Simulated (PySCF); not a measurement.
# Spin–spin coupling calculation of CH7NOSi

The run: spin–spin coupling calculation of CH7NOSi, SMILES NC[SiH2]O. Method and program: revPBE/6-31++G** indirect spin-spin coupling, non-relativistic, gas phase (PySCF 2.14.0).

Some settings of this run were made unusual or wrong on purpose. The geometry comes from this level: GFN2-xTB.

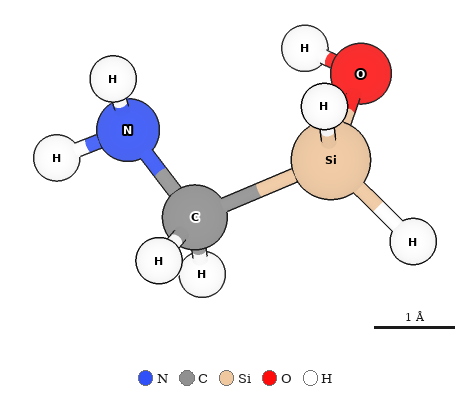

*The structure (ball-and-stick view, seen at a tilt).*

Input file:
```
{"job": {"kind": "j", "xc": "revPBE", "basis": "6-31++G**", "scf": {"level_shift": 2.0, "max_cycle": 88}}, "charge": 0, "multiplicity": 1}
N     -1.176703     0.874343     0.006093
C     -0.729940    -0.516535    -0.108894
Si     1.179462    -0.526996    -0.024432
O      1.710363     0.741946    -0.885275
H     -0.964543     1.223681     0.935592
H     -2.183680     0.937523    -0.112304
H     -1.182701    -1.174100     0.645400
H     -1.065781    -0.882450    -1.081610
H      1.736472    -1.728523    -0.635534
H      1.601372    -0.376490     1.372580
H      1.081104     1.430272    -1.097658
```

The first line tells a small driver script what to run in PySCF; the rest is the geometry in Å.

Machine: 1 CPU thread, shared host.

Command:
```bash
OMP_NUM_THREADS=1 python <driver script> task.json out
```

Log:
```
final grid: 82944 points
cycle   1  E = -461.4352016471  dE =  3.961e-01  |g| = 9.245e-01  |ddm| = 2.785e+00
cycle   2  E = -461.6131733137  dE = -1.780e-01  |g| = 3.868e-01  |ddm| = 5.748e-01
cycle   3  E = -461.6508972397  dE = -3.772e-02  |g| = 2.594e-01  |ddm| = 3.106e-01
cycle   4  E = -461.6680834416  dE = -1.719e-02  |g| = 1.819e-01  |ddm| = 2.179e-01
cycle   5  E = -461.6770203307  dE = -8.937e-03  |g| = 1.316e-01  |ddm| = 1.684e-01
cycle   6  E = -461.6816955158  dE = -4.675e-03  |g| = 1.001e-01  |ddm| = 1.315e-01
cycle   7  E = -461.6844188984  dE = -2.723e-03  |g| = 7.703e-02  |ddm| = 1.030e-01
cycle   8  E = -461.6860320323  dE = -1.613e-03  |g| = 6.070e-02  |ddm| = 8.271e-02
cycle   9  E = -461.6870259347  dE = -9.939e-04  |g| = 4.889e-02  |ddm| = 6.764e-02
cycle  10  E = -461.6876596631  dE = -6.337e-04  |g| = 4.040e-02  |ddm| = 5.548e-02
[... 52 cycles left out ...]
cycle  63  E = -461.6890913378  dE = -1.766e-09  |g| = 7.030e-05  |ddm| = 8.864e-05
cycle  64  E = -461.6890913392  dE = -1.471e-09  |g| = 6.391e-05  |ddm| = 8.045e-05
cycle  65  E = -461.6890913405  dE = -1.216e-09  |g| = 5.838e-05  |ddm| = 7.302e-05
cycle  66  E = -461.6890913415  dE = -1.020e-09  |g| = 5.301e-05  |ddm| = 6.631e-05
cycle  67  E = -461.6890913423  dE = -8.565e-10  |g| = 4.779e-05  |ddm| = 6.017e-05
cycle  68  E = -461.6890913430  dE = -7.092e-10  |g| = 4.352e-05  |ddm| = 5.467e-05
cycle  69  E = -461.6890913436  dE = -5.805e-10  |g| = 3.998e-05  |ddm| = 4.969e-05
cycle  70  E = -461.6890913441  dE = -4.926e-10  |g| = 3.639e-05  |ddm| = 4.532e-05
cycle  71  E = -461.6890913445  dE = -4.101e-10  |g| = 3.304e-05  |ddm| = 4.124e-05
cycle  72  E = -461.6890913449  dE = -3.429e-10  |g| = 3.009e-05  |ddm| = 3.751e-05
level shift removed, Fock matrix diagonalised once more
converged SCF energy = -461.6890913449

Indirect spin-spin couplings (Hz)
  i      j    bonds     total        FC       PSO       DSO        SD
  0 N    1 C    1     -4.937    -3.982    -0.294    -0.078    -0.582
  0 N    2 Si   2      2.005     2.168    -0.140     0.002    -0.025
  0 N    3 O    3      0.557     0.624    -0.066     0.003    -0.004
  0 N    4 H    1    -65.584   -62.801    -2.318    -0.282    -0.182
  0 N    5 H    1    -66.576   -63.894    -2.236    -0.262    -0.183
  0 N    6 H    2     -0.663    -0.550    -0.254     0.122     0.019
  0 N    7 H    2     -1.094    -0.849    -0.295     0.067    -0.018
  0 N    8 H    3     -2.469    -2.597    -0.046     0.177    -0.004
  0 N    9 H    3      0.094     0.100    -0.065     0.046     0.013
  0 N   10 H    4      0.244     0.304     0.127    -0.214     0.027
  1 C    2 Si   1    -53.180   -52.846     1.094    -0.103    -1.326
  1 C    3 O    2     -0.074    -0.120     0.027     0.019         -
  1 C    4 H    2     -0.561    -0.743     0.502    -0.320         -
  1 C    5 H    2     -1.937    -2.032     0.489    -0.394         -
  1 C    6 H    1    137.281   135.562     0.831     0.888         -
  1 C    7 H    1    143.702   142.028     0.768     0.905         -
  1 C    8 H    2      7.088     7.333    -0.049    -0.197         -
  1 C    9 H    2      5.821     6.055    -0.066    -0.168         -
  1 C   10 H    3      1.849     1.818    -0.080     0.111         -
  2 Si   3 O    1    -12.237    -6.978    -5.691     0.039     0.394
  2 Si   4 H    3     -0.704    -0.825     0.051    -0.008     0.078
  2 Si   5 H    3    -11.805   -11.909    -0.240     0.378    -0.034
  2 Si   6 H    2     -1.581    -1.474     0.002     0.088    -0.198
  2 Si   7 H    2      6.110     6.037     0.163     0.075    -0.165
  2 Si   8 H    1   -191.576  -191.749     1.076    -0.315    -0.589
  2 Si   9 H    1   -180.516  -180.687     1.032    -0.325    -0.536
  2 Si  10 H    2     -0.642    -1.712     0.670     0.541    -0.141
  3 O    5 H    4     -0.176    -0.246    -0.138     0.209         -
  3 O    6 H    3      0.074    -0.119    -0.087     0.280         -
  3 O    7 H    3      0.026     0.053    -0.117     0.089         -
  3 O    8 H    2    -10.573   -10.687    -0.065     0.180         -
  3 O    9 H    2     -6.609    -6.729    -0.083     0.202         -
  3 O   10 H    1    -96.259   -85.625   -10.134    -0.501         -
  4 H    5 H    2     -9.336    -9.146     4.097    -4.287         -
  4 H    6 H    3      2.367     2.420     0.621    -0.674         -
  4 H    7 H    3     13.194    14.205     2.582    -3.594         -
  4 H    8 H    4     -1.317    -0.119     0.712    -1.911         -
  4 H    9 H    4      0.602     0.241    -0.503     0.864         -
  4 H   10 H    5      0.391     0.031    -0.402     0.762         -
  5 H    6 H    3      2.124     2.332     0.711    -0.919         -
  5 H    7 H    3      3.204     3.178     0.530    -0.504         -
  5 H    8 H    4      1.361     2.182     0.938    -1.759         -
  5 H    9 H    4     -1.230    -0.633     1.025    -1.623         -
  6 H    7 H    2    -15.325   -15.209     1.858    -1.975         -
  6 H    8 H    3     -0.999    -0.503     0.361    -0.858         -
  6 H    9 H    3      0.528     0.605     0.066    -0.143         -
  6 H   10 H    4     -0.578     0.085     0.960    -1.623         -
  7 H    8 H    3      1.624     1.688    -0.001    -0.063         -
  7 H    9 H    3      4.557     5.929     0.962    -2.333         -
  8 H    9 H    2     13.620    15.339     0.475    -2.193         -
  8 H   10 H    3      4.177     5.906     1.700    -3.428         -
  9 H   10 H    3     -0.962     0.288     1.206    -2.456         -
```

Outcome:

```tsv
quantity	value
outcome	converged
total energy	−461.689091 hartree
HOMO	−5.70 eV
LUMO	−0.94 eV
dipole moment	2.79 D
wall time	73 s
peak memory	0.48 GiB
```

Some settings of this run were drawn to be unusual or wrong. It converged; results that depend on the unusual settings are not reference values.

Hardware: one thread of Intel Xeon Platinum 8375C. The machine was shared with other jobs.
